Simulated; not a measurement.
# Nudged elastic band, with input and output: CHBrSi

The run: nudged elastic band of CHBrSi. Method and program: UKS B3LYP/def2-SVP.

It belongs to a series of runs on one base structure; here: band between the two ends. Figures and captions count atoms from 1; the log counts them from 0 in places.

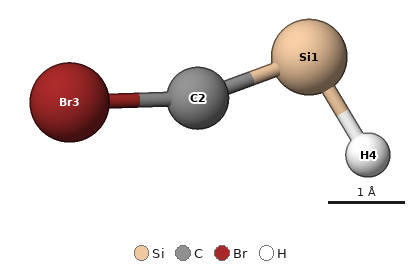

Fig. 1: The structure as given in the input (ball-and-stick view, seen at a tilt; atoms are numbered from 1 in the order of the input).

The input:
```yaml
crystal:
  periodic: [false, false, false]
  atoms:
    - { symbol: Si, position_ang: [-0.549529, 1.084218, -0.218086] }
    - { symbol: C, position_ang: [0.383102, -0.231564, 0.296367] }
    - { symbol: Br, position_ang: [1.588013, -1.245043, 1.159304] }
    - { symbol: H, position_ang: [-1.421585, 0.392389, -1.237575] }
magnetization:
  spin_polarized: true
basis:
  gaussian: { orbitals: def2-SVP }
hamiltonian:
  xc: b3lyp
neb:
  order_check: false
  images: 5
  f_tol: 0.03
  max_iterations: 60
  final_atoms:
    - { symbol: Si, position_ang: [0.01933188, 1.56752088, 0.4553242] }
    - { symbol: C, position_ang: [-0.27350725, 0.0232934, -0.25244667] }
    - { symbol: Br, position_ang: [1.08883161, -0.99942271, 0.75375316] }
    - { symbol: H, position_ang: [-0.83465525, -0.59139157, -0.95662069] }
  initial_path:
    images:
      - { positions_ang: [[-0.549529, 1.084218, -0.218086], [0.383102, -0.231564, 0.296367], [1.588013, -1.245043, 1.159304], [-1.421585, 0.392389, -1.237575]] }
      - { positions_ang: [[-0.52383281, 1.13096009, -0.18061155], [0.25499062, -0.29843251, 0.15715929], [1.53888553, -1.15929376, 1.13620307], [-1.27004234, 0.32676618, -1.11274081]] }
      - { positions_ang: [[-0.49813663, 1.17770217, -0.1431371], [0.12687925, -0.36530102, 0.01795158], [1.48975806, -1.07354451, 1.11310213], [-1.11849968, 0.26114336, -0.98790662]] }
      - { positions_ang: [[-0.47244044, 1.22444426, -0.10566264], [-0.00123213, -0.43216953, -0.12125613], [1.44063059, -0.98779527, 1.0900012], [-0.96695702, 0.19552054, -0.86307243]] }
      - { positions_ang: [[-0.30851633, 1.33880313, 0.08133297], [-0.0919905, -0.28034855, -0.16498631], [1.32336426, -0.99167108, 0.97791852], [-0.92285643, -0.0667835, -0.89425518]] }
      - { positions_ang: [[-0.14459222, 1.45316201, 0.26832858], [-0.18274888, -0.12852758, -0.20871649], [1.20609794, -0.9955469, 0.86583584], [-0.87875584, -0.32908753, -0.92543794]] }
      - { positions_ang: [[0.01933188, 1.56752088, 0.4553242], [-0.27350725, 0.0232934, -0.25244667], [1.08883161, -0.99942271, 0.75375316], [-0.83465525, -0.59139157, -0.95662069]] }
```

Run on 2 threads of Arm Neoverse V1, 24 GiB of memory available, shared host.

Command:
```bash
dft run input.yaml --threads 2 --pin off --max-ram 3072MiB --backend cpu --events-out ev --progress --plain --runs-dir out
```

The program's output:
```
Engine: dft, aarch64-unknown-linux-gnu
Functional definition: B3LYP
  parameter a0 = 0.2
  parameter ax = 0.72
  parameter ac = 0.81
  exchange = (1 - a0 - ax)*slater_x + ax*b88_x + a0*exact_x
  correlation = (1 - ac)*vwn_rpa_c + ac*lyp_c
717 factors; integrals over basis functions are off by at most 3.1e-4 eV
mean field evaluation 1: about -78957.2487 eV, gradient 3.2e1 eV
mean field evaluation 2: about -78930.1814 eV, gradient 6.4e1 eV
mean field evaluation 4: about -78962.2570 eV, gradient 8.0e0 eV
mean field evaluation 8: about -78962.7098 eV, gradient 1.7e-1 eV
mean field evaluation 16: about -78962.7100 eV, gradient 1.6e-5 eV
mean field -78962.70998550 eV, -2901.8260691201 hartree, gradient 1.6e-5 eV, S^2 0.000000; 2 other end points of the search recorded, 0 dependent functions left out
the calculation of the forces begins
reference -78962.71020078 eV, -2901.8260770312 hartree; 28, 28 occupied and 41, 41 virtual orbitals, 717 factors
717 factors; integrals over basis functions are off by at most 1.0e-3 eV
mean field evaluation 32: about -78964.1092 eV, gradient 1.9e-1 eV
mean field -78964.10949360 eV, -2901.8775000939 hartree, gradient 3.1e-5 eV, S^2 0.000000; 1 other end points of the search recorded, 0 dependent functions left out
[... from here on the field's lines of each further geometry are left out, up to the last ...]
NEB iter   1: max|band force component| = 4.320e0 eV/Å  barrier→ = 2.6319 eV  barrier← = 4.0314 eV  Δτ_max = 0.2000 Å  (621 SCF iters)
NEB iter   2: max|band force component| = 4.017e0 eV/Å  barrier→ = 0.8352 eV  barrier← = 2.2347 eV  Δτ_max = 0.2000 Å  (212 SCF iters)
NEB iter   3: max|band force component| = 2.475e0 eV/Å  barrier→ = 0.0248 eV  barrier← = 1.4243 eV  Δτ_max = 0.1859 Å  (178 SCF iters)
NEB iter   4: max|band force component| = 9.412e-1 eV/Å  barrier→ = 0.0059 eV  barrier← = 1.4055 eV  Δτ_max = 0.1987 Å  (177 SCF iters)
NEB iter   5: max|band force component| = 1.475e0 eV/Å  barrier→ = 0.0051 eV  barrier← = 1.4046 eV  Δτ_max = 0.1021 Å  (169 SCF iters)
NEB iter   6: max|band force component| = 4.078e-1 eV/Å  barrier→ = 0.0059 eV  barrier← = 1.4054 eV  CI = image 1  Δτ_max = 0.0604 Å  (162 SCF iters)
NEB iter   7: max|band force component| = 2.701e-1 eV/Å  barrier→ = 0.0068 eV  barrier← = 1.4063 eV  CI = image 1  Δτ_max = 0.0178 Å  (176 SCF iters)
NEB iter   8: max|band force component| = 1.263e-1 eV/Å  barrier→ = 0.0068 eV  barrier← = 1.4063 eV  CI = image 1  Δτ_max = 0.0113 Å  (159 SCF iters)
NEB iter   9: max|band force component| = 4.240e-2 eV/Å  barrier→ = 0.0068 eV  barrier← = 1.4063 eV  CI = image 1  Δτ_max = 0.0022 Å  (170 SCF iters)
the calculation of the forces begins
reference -78964.06619062 eV, -2901.8759087388 hartree; 28, 28 occupied and 41, 41 virtual orbitals, 718 factors
717 factors; integrals over basis functions are off by at most 3.2e-4 eV
mean field evaluation 608: about -78962.7031 eV, gradient 3.8e-2 eV
mean field -78962.70314712 eV, -2901.8258178139 hartree, gradient 2.9e-5 eV, S^2 0.000000; 3 other end points of the search recorded, 0 dependent functions left out
the calculation of the forces begins
reference -78962.70336083 eV, -2901.8258256680 hartree; 28, 28 occupied and 41, 41 virtual orbitals, 717 factors
NEB iter  10: max|band force component| = 2.181e-2 eV/Å  barrier→ = 0.0068 eV  barrier← = 1.4063 eV  CI = image 1  Δτ_max = 0.0000 Å  (393 SCF iters)
```

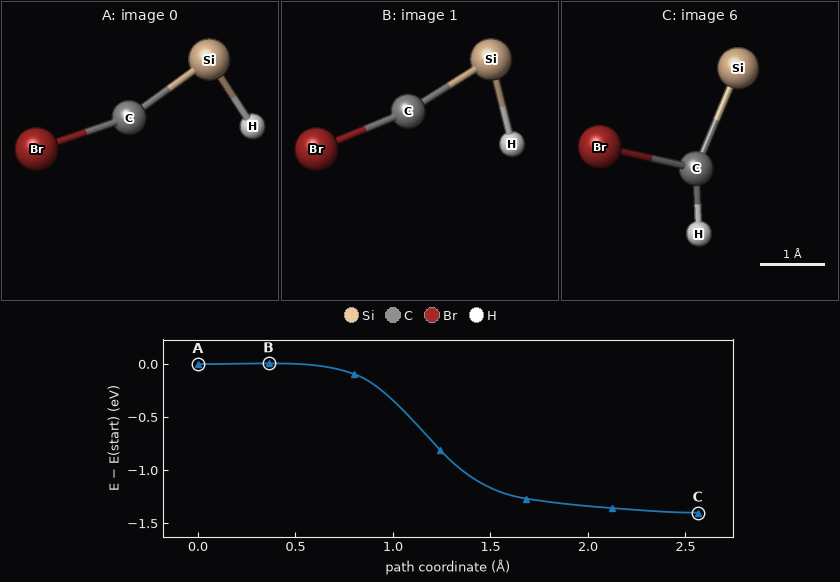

Fig. 2: Images of the last band (counted from 0; ball-and-stick, seen at a tilt) above the energy along the path; the line is a cubic interpolation that uses the forces. The highest image is number 1, 0.007 eV above the start and 1.406 eV above the end (the climbing image); the end lies 1.400 eV below the start. The path is 2.56 Å long. The band converged in 10 iterations.

```
Total energy: -78962.70336083 eV, -2901.8258256680 hartree
Atom 0 at    -0.584491     1.206438    -0.217255 Å, force    -0.000148     0.001879     0.000382 eV/Å
Atom 1 at     0.357389    -0.108222     0.308707 Å, force    -0.001586     0.001294    -0.001135 eV/Å
Atom 2 at     1.486826    -1.292296     1.049039 Å, force     0.001572    -0.001957     0.000940 eV/Å
Atom 3 at    -1.259722     0.194081    -1.140480 Å, force     0.000162    -0.001215    -0.000187 eV/Å
Dipole moment:     0.098036    -0.137989     0.054425 e Å
this run last wrote the band of iteration 10 to [file]
```

The last band as extended XYZ (Å, eV, eV/Å):
```
4
Properties=species:S:1:pos:R:3:forces:R:3 image=0 energy=-78962.70999
Si   -0.5495    1.0842   -0.2181   -0.0042  -0.0016  -0.0061
C     0.3831   -0.2316    0.2964   -0.0019   0.0014   0.0040
Br    1.5880   -1.2450    1.1593   -0.0029   0.0006  -0.0053
H    -1.4216    0.3924   -1.2376    0.0090  -0.0004   0.0074
4
Properties=species:S:1:pos:R:3:forces:R:3 image=1 energy=-78962.70315
Si   -0.5845    1.2064   -0.2173   -0.0001   0.0019   0.0004
C     0.3574   -0.1082    0.3087   -0.0016   0.0013  -0.0011
Br    1.4868   -1.2923    1.0490    0.0016  -0.0020   0.0009
H    -1.2597    0.1941   -1.1405    0.0002  -0.0012  -0.0002
4
Properties=species:S:1:pos:R:3:forces:R:3 image=2 energy=-78962.80424
Si   -0.6383    1.3263   -0.2326   -0.0606   0.1858  -0.0055
C     0.2806   -0.0101    0.2636   -0.1257   0.1531  -0.0758
Br    1.3723   -1.2973    0.9387   -0.1877  -0.0465  -0.1918
H    -1.0145   -0.0189   -0.9697    0.3741  -0.2925   0.2731
4
Properties=species:S:1:pos:R:3:forces:R:3 image=3 energy=-78963.51988
Si   -0.6684    1.4424   -0.2279   -0.0841   0.6634   0.1070
C     0.1400    0.0133    0.1366   -0.7039   0.0632  -0.6502
Br    1.2896   -1.2576    0.8711   -0.4831   0.0520  -0.4452
H    -0.7612   -0.1981   -0.7798    1.2711  -0.7786   0.9884
4
Properties=species:S:1:pos:R:3:forces:R:3 image=4 energy=-78963.97673
Si   -0.5050    1.6526   -0.0238    0.0725   0.1354   0.1057
C     0.0110    0.0164    0.0149   -0.1000   0.0116  -0.0914
Br    1.1722   -1.2584    0.7623   -0.0489   0.0632  -0.0288
H    -0.6782   -0.4106   -0.7534    0.0764  -0.2102   0.0146
4
Properties=species:S:1:pos:R:3:forces:R:3 image=5 energy=-78964.06598
Si   -0.2349    1.6922    0.2481    0.0620   0.0065   0.0607
C    -0.1327    0.0023   -0.1250   -0.0417  -0.0084  -0.0423
Br    1.1190   -1.1667    0.7352   -0.0022   0.0635   0.0157
H    -0.7514   -0.5278   -0.8583   -0.0180  -0.0616  -0.0340
4
Properties=species:S:1:pos:R:3:forces:R:3 image=6 energy=-78964.10949
Si    0.0193    1.5675    0.4553   -0.0018  -0.0032  -0.0019
C    -0.2735    0.0233   -0.2524    0.0082   0.0057   0.0072
Br    1.0888   -0.9994    0.7538   -0.0001   0.0004   0.0004
H    -0.8347   -0.5914   -0.9566   -0.0063  -0.0029  -0.0057
```

Summary:

| quantity | value |
| --- | --- |
| outcome | converged |
| highest image above the start | 0.007 eV |
| highest image above the end | 1.406 eV |
| wall time | 1.8 min (CPU time 3.5 min) |
| peak memory | 0.2 GiB |

Whether the highest image is a saddle point, and of what order, was not checked.
